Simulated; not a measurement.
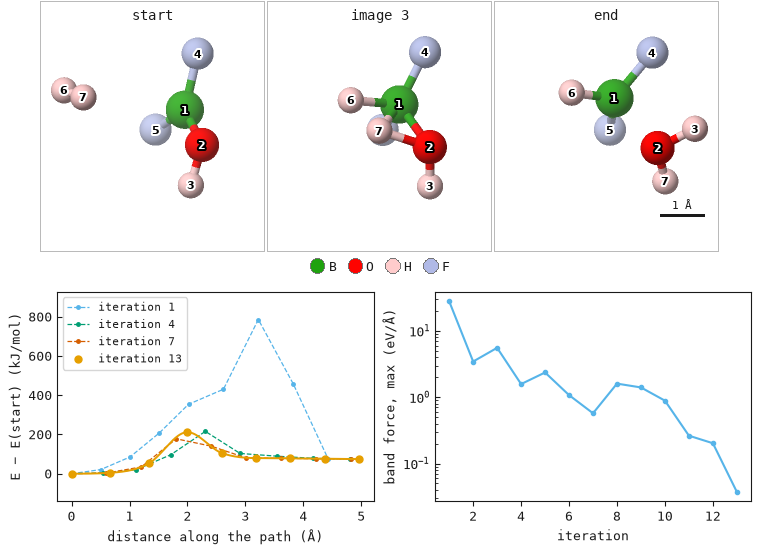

A search for the minimum-energy path of BH3OF2, made up of BHOF$_{2}$ and H₂ by the nudged elastic band. Images are numbered from 0 (start) to 8 (end). The plot follows the band through its iterations. The picture is a ball-and-stick view, seen at a tilt.

Theory: RKS CAM-B3LYP-D4/def2-mTZVP. Set-up: 7 movable images; climbing image; force threshold 0.05 eV/Å; iteration limit 60; starting path through a guess of the saddle point.

Question: How did the profile develop, and is the result final?

Answer: The result is final at these settings. The band converged in 13 iterations. The largest component of the band force went from 28 to 0.037 eV/Å. The climbing image converged on the top of the path. Its vibrational analysis gives one imaginary mode (1603i cm⁻¹), as a transition state must have. The first iteration put the highest image at 786.0 kJ/mol. The energy climbs by 211.6 kJ/mol to image 3 and then falls by 136.7 kJ/mol, so the end point sits at +74.9 kJ/mol.

Limits of the set-up: the start holds two separate molecules, 3.0 Å apart at their closest, whose relative position is a soft coordinate.

Wall time of the runs: CAM-B3LYP-D4/def2-mTZVP vibrational analysis, 62 s; CAM-B3LYP-D4/def2-mTZVP path search (7 atoms), 3.5 min. They ran on 2 threads of Intel Xeon Platinum 8259CL (Skylake/Cascade Lake). The times give a sense of scale, and aren't a controlled comparison. The hosts were shared, so the times are rough. The program was a development build.
